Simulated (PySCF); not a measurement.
# Run report: Re⁻, atomic calculation

- system: Re⁻, configuration 1s2 2s2 2p6 3s2 3p6 3d10 4s2 4p6 4d10 4f14 5s2 5p6 5d6 6s2, multiplicity 5.
- method: unrestricted HF, aug-cc-pwCVTZ-PP with ECP60, scalar-relativistic core potential (PySCF)

### Input file
```python
from pyscf import gto, scf, dft, mp, cc
mol = gto.M(atom="Re 0 0 0", charge=-1, spin=4, symmetry="D2h",
            basis="aug-cc-pwCVTZ-PP",
            ecp="aug-cc-pwCVTZ-PP")
mf = scf.UHF(mol)
mf.irrep_nelec = {'Ag': (4, 2), 'B1g': (1, 1), 'B2g': (1, 0), 'B3g': (1, 0), 'B1u': (1, 1), 'B2u': (1, 1), 'B3u': (1, 1)}
mf.kernel()
```

The script is an equivalent of what the driver set up; the driver started from orbitals of its own, so the log can be shorter than this script's would be, and it computed the properties (radii, ⟨L²⟩, response) afterwards. It held the occupations shell by shell, which the script's counts by irreducible representation don't always enforce.

### The program's output (extracts)
```
damping factor = 0
level_shift factor = 0
DIIS = <class 'pyscf.scf.diis.CDIIS'>
diis_start_cycle = 1
diis_space = 10
diis_damp = 0
SCF conv_tol = 1e-09
SCF conv_tol_grad = None
number electrons alpha = 10  beta = 6
cycle= 1 E= -77.7677670241033  delta_E= -0.00325  |g|= 0.0186  |ddm|= 0.0406
cycle= 2 E= -77.7679504900841  delta_E= -0.000183  |g|= 0.00605  |ddm|= 0.0174
cycle= 3 E= -77.7680099112886  delta_E= -5.94e-05  |g|= 0.00248  |ddm|= 0.0176
cycle= 4 E= -77.7680317046466  delta_E= -2.18e-05  |g|= 0.00191  |ddm|= 0.012
cycle= 5 E= -77.7680569202987  delta_E= -2.52e-05  |g|= 0.000873  |ddm|= 0.0267
cycle= 6 E= -77.7680656688026  delta_E= -8.75e-06  |g|= 0.000432  |ddm|= 0.0261
cycle= 7 E= -77.7680679493865  delta_E= -2.28e-06  |g|= 0.000152  |ddm|= 0.0213
cycle= 8 E= -77.7680682731453  delta_E= -3.24e-07  |g|= 6.88e-05  |ddm|= 0.00936
cycle= 9 E= -77.768068337792  delta_E= -6.46e-08  |g|= 2.3e-05  |ddm|= 0.00475
cycle= 10 E= -77.7680683419285  delta_E= -4.14e-09  |g|= 5.9e-06  |ddm|= 0.00128
cycle= 11 E= -77.7680683422664  delta_E= -3.38e-10  |g|= 1.75e-06  |ddm|= 0.000395
converged SCF energy = -77.7680683422664  <S^2> = 6.3395317  2S+1 = 5.1340166
```

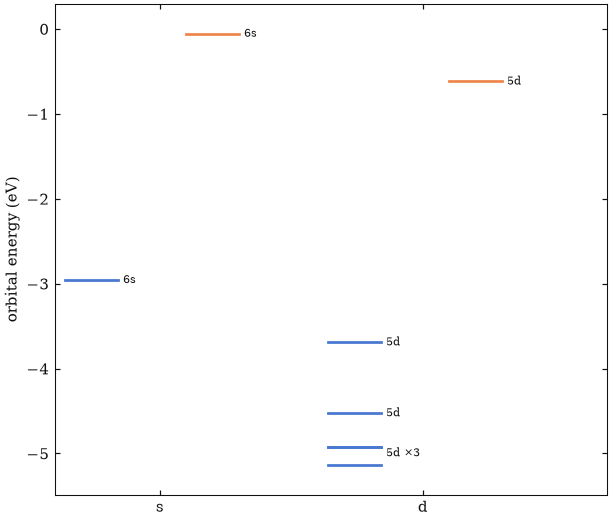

Figure 1. Orbital energies of the mean field, from the top down to −5.13 eV, by angular momentum, α spin at the left of each column and β at the right; ×n counts the orbitals under one label. The highest filled orbital is 6s β at −0.0573 eV, the lowest empty one p β at 2.79 eV.

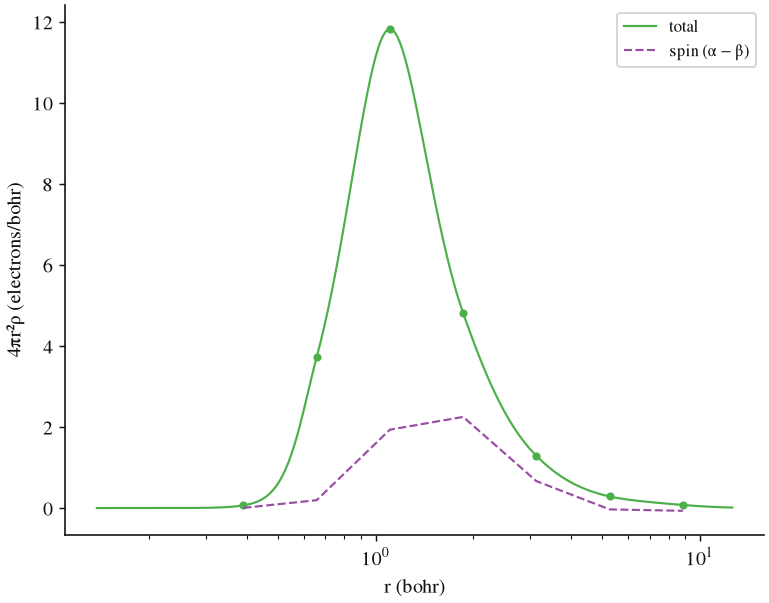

Figure 2. Spherically averaged radial density 4πr²ρ of the mean field (valence electrons alone, under a core potential) and its spin part; markers are the stored points, which are sparse, and the line is a monotone interpolation between them. The largest stored value is 11.8 electrons/bohr at r = 1.1 bohr. Root-mean-square radii of the shells: 5s 1.13, 5p 1.32, 5d 2.28, 6s 5.35 bohr.

### Results in brief

| quantity | value |
| --- | --- |
| outcome | converged |
| total energy (valence electrons, under a core potential) | −77.768068 hartree |
| ⟨S²⟩ | 6.340 |
| ⟨L²⟩ | 6.03 |
| SCF iterations | 11 |
| hardware | 1 CPU thread, shared host |
| CPU time | 2.9 min (integrals apart) |

### Remarks

Limits: unstable response matrix: no polarizability.
